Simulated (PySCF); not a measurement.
Run report: C$_{3}$H$_{8}$FNSi, geometry relaxation

System: C$_{3}$H$_{8}$FNSi.
Method: PBE0-D3(BJ)/def2-SVP geometry optimisation, gas phase (PySCF 2.14.0).

It belongs to a series of runs on one base structure; here: constitutional isomer.

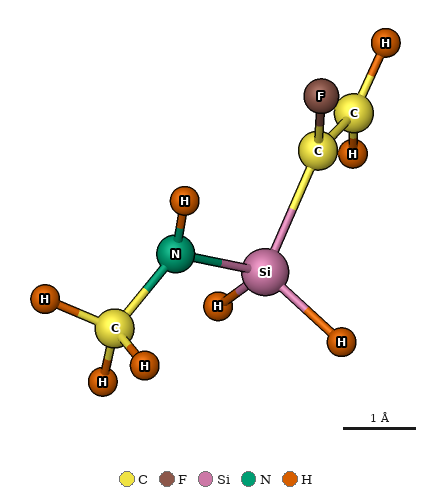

The starting structure (ball-and-stick view, seen at a tilt).

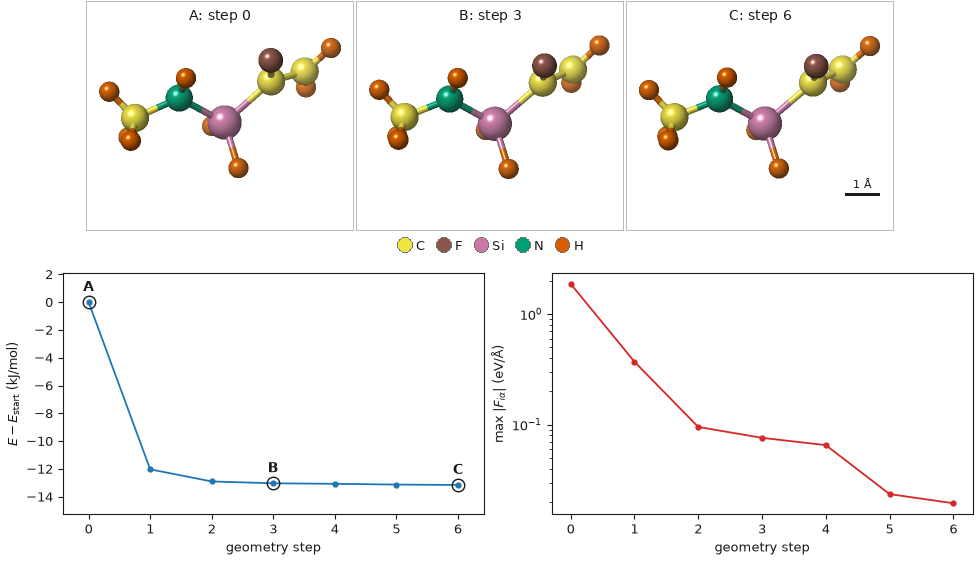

Frames of the relaxation (ball-and-stick view, seen at a tilt) above the curves, on which the letters mark them (steps are counted from 0).

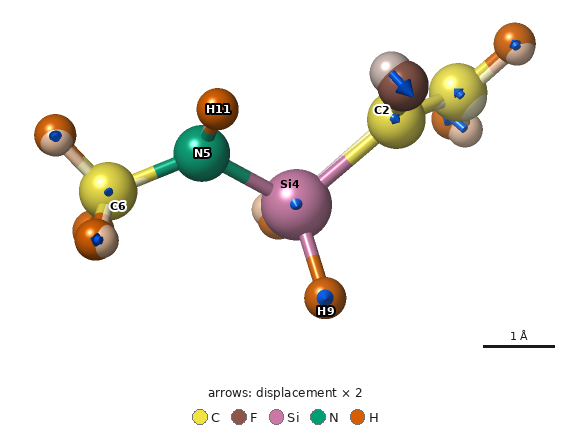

Start (faint) and end (solid) with the displacements as blue arrows, magnified 2 times (ball-and-stick view, seen at a tilt). The two geometries are laid on each other by the best rigid fit. After 6 geometry steps the energy has fallen by 13.2 kJ/mol. The largest force component goes from 1.9 to 0.019 eV/Å. The largest move after the best rigid fit is that of H8, 0.26 Å. Largest moves by element: H 0.26 Å, F 0.25 Å, C 0.08 Å, Si 0.08 Å, N 0.03 Å. Among the contacts that change: C1–H8 1.046 → 1.091 Å, C2–Si4 1.862 → 1.887 Å, Si4–H10 1.472 → 1.494 Å, C2–F3 1.374 → 1.352 Å. Among the angles that change: N5–Si4–H10 107.4° → 111.5°, C6–N5–H11 111.7° → 114.6°, C2–Si4–H10 111.8° → 109.2°. (Atoms are counted from 1 in the order of the input.)

The input that produced these results follows, with the program's output.

The input
```
{"job": {"xc": "PBE0", "basis": "def2-SVP", "d3": "d3bj", "grid": 1, "shake": 0.01, "kind": "geom"}, "charge": 0, "multiplicity": 1}
C      2.914380    -0.116920     0.057330
C      1.654630     0.350330    -0.091370
F      1.381960     1.179870    -1.151910
Si     0.203730     0.020250     1.027480
N     -1.151410    -0.021080    -0.068390
C     -2.521660    -0.231070     0.335210
H      3.698310     0.168320    -0.625950
H      3.148040    -0.738680     0.865710
H      0.136240     1.059550     2.099870
H      0.294410    -1.304130     1.663940
H     -1.091630     0.517910    -0.902880
H     -2.527000    -0.892210     1.210690
H     -3.058790     0.703800     0.598360
H     -3.088370    -0.711020    -0.465780
```

The first line tells a small driver script what to run in PySCF; the rest is the geometry in Å.

Launched with:
```bash
OMP_NUM_THREADS=1 python <driver script> task.json out
```

Log
```
step   0  E = -562.48374725  max force = 0.036527
step   1  E = -562.48832866  max force = 0.007216
step   2  E = -562.48866062  max force = 0.001857
step   3  E = -562.48871107  max force = 0.001479
step   4  E = -562.48872520  max force = 0.001271
step   5  E = -562.48874594  max force = 0.000459
step   6  E = -562.48875683  max force = 0.000379
optimisation converged
```

Trajectory as extended XYZ (Å, eV, eV/Å), 7 frames, from step=0 to step=6
```
14
Properties=species:S:1:pos:R:3:forces:R:3 step=0 energy=-15305.96238
C     2.9144   -0.1169    0.0573   -1.8783   1.4678  -1.1983
C     1.6546    0.3503   -0.0914    1.5624   0.0903  -0.6766
F     1.3820    1.1799   -1.1519    0.0979  -0.5295   0.7242
Si    0.2037    0.0203    1.0275   -1.0530   0.1324  -0.6088
N    -1.1514   -0.0211   -0.0684    0.0092  -0.2710   0.9138
C    -2.5217   -0.2311    0.3352    0.3736   0.2653   0.1628
H     3.6983    0.1683   -0.6260    0.3796   0.1246  -0.3962
H     3.1480   -0.7387    0.8657    0.3718  -1.1474   1.4098
H     0.1362    1.0595    2.0999    0.0252   0.0809   0.1031
H     0.2944   -1.3041    1.6639    0.2224  -0.2935   0.3004
H    -1.0916    0.5179   -0.9029    0.3521   0.5373  -0.7709
H    -2.5270   -0.8922    1.2107   -0.2560  -0.1038   0.1089
H    -3.0588    0.7038    0.5984    0.0217  -0.0915   0.1028
H    -3.0884   -0.7110   -0.4658   -0.2286  -0.2620  -0.1751
14
Properties=species:S:1:pos:R:3:forces:R:3 step=1 energy=-15306.08704
C     2.8703   -0.2672   -0.1060    0.1204  -0.0155   0.3710
C     1.6846    0.3386   -0.1121   -0.0757  -0.0316   0.0352
F     1.4198    1.2778   -1.0459    0.0242   0.0684  -0.1643
Si    0.2072    0.0567    1.0316    0.0055  -0.0711  -0.0026
N    -1.1696    0.0653   -0.0125    0.1283   0.0991  -0.0591
C    -2.5293   -0.1725    0.4009   -0.0792  -0.0539  -0.0315
H     3.6537   -0.0079   -0.8242   -0.0422  -0.0058  -0.0218
H     3.1035   -0.9910    0.6871   -0.1062   0.0574  -0.2758
H     0.1989    1.1013    2.1110   -0.0002   0.0404  -0.0236
H     0.3748   -1.2596    1.7173   -0.0327  -0.0222   0.0038
H    -1.0784    0.6260   -0.8577    0.0098  -0.1016   0.1322
H    -2.5494   -0.8651    1.2586    0.0042   0.0159  -0.0224
H    -3.0763    0.7401    0.7085    0.0128   0.0017   0.0171
H    -3.1155   -0.6532   -0.4030    0.0310   0.0190   0.0417
14
Properties=species:S:1:pos:R:3:forces:R:3 step=2 energy=-15306.09608
C     2.8662   -0.2555   -0.0974    0.0236  -0.0381   0.0803
C     1.6822    0.3519   -0.1033   -0.0551  -0.0309  -0.0955
F     1.4308    1.2900   -1.0466    0.0030   0.0708   0.0419
Si    0.2079    0.0627    1.0410    0.0259  -0.0236   0.0114
N    -1.1611    0.0592   -0.0063   -0.0142   0.0068   0.0041
C    -2.5238   -0.1795    0.3995   -0.0178  -0.0057  -0.0086
H     3.6427    0.0146   -0.8185   -0.0011  -0.0250  -0.0168
H     3.0746   -1.0372    0.6363    0.0031   0.0467  -0.0069
H     0.1921    1.1214    2.1075    0.0091   0.0116  -0.0124
H     0.3696   -1.2504    1.7363    0.0047   0.0041  -0.0023
H    -1.0637    0.6107   -0.8527    0.0041  -0.0155  -0.0046
H    -2.5466   -0.8675    1.2599    0.0026  -0.0039   0.0006
H    -3.0725    0.7339    0.7017    0.0058  -0.0023   0.0077
H    -3.1040   -0.6649   -0.4037    0.0063   0.0049   0.0011
14
Properties=species:S:1:pos:R:3:forces:R:3 step=3 energy=-15306.09745
C     2.8635   -0.2529   -0.0948   -0.0171   0.0369  -0.0761
C     1.6806    0.3574   -0.1111   -0.0616   0.0207   0.0047
F     1.4304    1.3126   -1.0386    0.0651  -0.0416   0.0312
Si    0.2105    0.0634    1.0357    0.0142  -0.0082   0.0190
N    -1.1619    0.0560   -0.0066   -0.0287  -0.0110   0.0173
C    -2.5237   -0.1845    0.4017    0.0045   0.0044   0.0024
H     3.6441    0.0044   -0.8161    0.0168   0.0076   0.0074
H     3.0622   -1.0334    0.6402    0.0006  -0.0144   0.0240
H     0.1989    1.1258    2.0986   -0.0008   0.0050  -0.0045
H     0.3760   -1.2489    1.7315    0.0074   0.0058   0.0009
H    -1.0663    0.6041   -0.8547   -0.0006   0.0027  -0.0263
H    -2.5435   -0.8733    1.2614    0.0009  -0.0069   0.0021
H    -3.0718    0.7282    0.7069    0.0011  -0.0022   0.0044
H    -3.1047   -0.6693   -0.4007   -0.0019   0.0014  -0.0066
14
Properties=species:S:1:pos:R:3:forces:R:3 step=4 energy=-15306.09783
C     2.8634   -0.2498   -0.0989   -0.0099  -0.0426   0.0090
C     1.6797    0.3589   -0.1139    0.0460   0.0654  -0.0367
F     1.4463    1.3234   -1.0348   -0.0328  -0.0137   0.0073
Si    0.2094    0.0644    1.0325    0.0042   0.0032  -0.0025
N    -1.1660    0.0529   -0.0069   -0.0030  -0.0060   0.0156
C    -2.5263   -0.1893    0.4056    0.0065   0.0039   0.0037
H     3.6502    0.0082   -0.8135   -0.0112   0.0277   0.0087
H     3.0586   -1.0314    0.6358    0.0072  -0.0351   0.0140
H     0.1996    1.1300    2.0922   -0.0045   0.0019  -0.0044
H     0.3784   -1.2460    1.7305    0.0075   0.0037   0.0010
H    -1.0733    0.5981   -0.8575   -0.0051  -0.0023  -0.0143
H    -2.5425   -0.8795    1.2643    0.0001  -0.0058  -0.0013
H    -3.0738    0.7226    0.7143   -0.0016  -0.0018   0.0033
H    -3.1092   -0.6730   -0.3960   -0.0033   0.0014  -0.0034
14
Properties=species:S:1:pos:R:3:forces:R:3 step=5 energy=-15306.09840
C     2.8617   -0.2507   -0.1002   -0.0012  -0.0164   0.0066
C     1.6807    0.3634   -0.1170    0.0129   0.0236  -0.0015
F     1.4508    1.3321   -1.0334   -0.0090   0.0010   0.0013
Si    0.2100    0.0685    1.0286   -0.0020   0.0026  -0.0164
N    -1.1680    0.0510   -0.0082    0.0118   0.0002   0.0099
C    -2.5261   -0.1944    0.4095    0.0017   0.0010  -0.0008
H     3.6525    0.0168   -0.8068   -0.0026   0.0016   0.0004
H     3.0519   -1.0399    0.6290    0.0012  -0.0030  -0.0033
H     0.1990    1.1367    2.0856   -0.0055   0.0025  -0.0037
H     0.3842   -1.2396    1.7292    0.0035   0.0000   0.0031
H    -1.0797    0.5941   -0.8611   -0.0063  -0.0107   0.0032
H    -2.5374   -0.8866    1.2669   -0.0003  -0.0038  -0.0037
H    -3.0742    0.7157    0.7222   -0.0022  -0.0010   0.0035
H    -3.1111   -0.6777   -0.3910   -0.0023   0.0023   0.0013
14
Properties=species:S:1:pos:R:3:forces:R:3 step=6 energy=-15306.09869
C     2.8591   -0.2484   -0.1046   -0.0034  -0.0027  -0.0037
C     1.6822    0.3740   -0.1217   -0.0001  -0.0066   0.0195
F     1.4591    1.3512   -1.0298    0.0059   0.0093  -0.0033
Si    0.2117    0.0765    1.0232   -0.0072   0.0022  -0.0105
N    -1.1707    0.0470   -0.0074    0.0098  -0.0001  -0.0039
C    -2.5257   -0.2054    0.4165    0.0025  -0.0014   0.0038
H     3.6560    0.0226   -0.8030   -0.0017  -0.0064  -0.0059
H     3.0396   -1.0477    0.6164    0.0007   0.0131  -0.0047
H     0.1967    1.1496    2.0751   -0.0042   0.0023  -0.0011
H     0.3955   -1.2277    1.7285    0.0015  -0.0002   0.0039
H    -1.0902    0.5860   -0.8635   -0.0037  -0.0080   0.0040
H    -2.5297   -0.9023    1.2702   -0.0007  -0.0030  -0.0024
H    -3.0760    0.7008    0.7368    0.0004  -0.0005   0.0028
H    -3.1131   -0.6867   -0.3834    0.0003   0.0021   0.0014
```

Summary

```tsv
quantity	value
outcome	converged
total energy	−562.488757 hartree
dipole moment	0.93 D
point group	C1
hardware	1 CPU thread, shared host
wall time	28 s
peak memory	0.5 GiB
```

Hardware used: one thread of Intel Xeon 6975P-C. The machine was shared with other jobs.
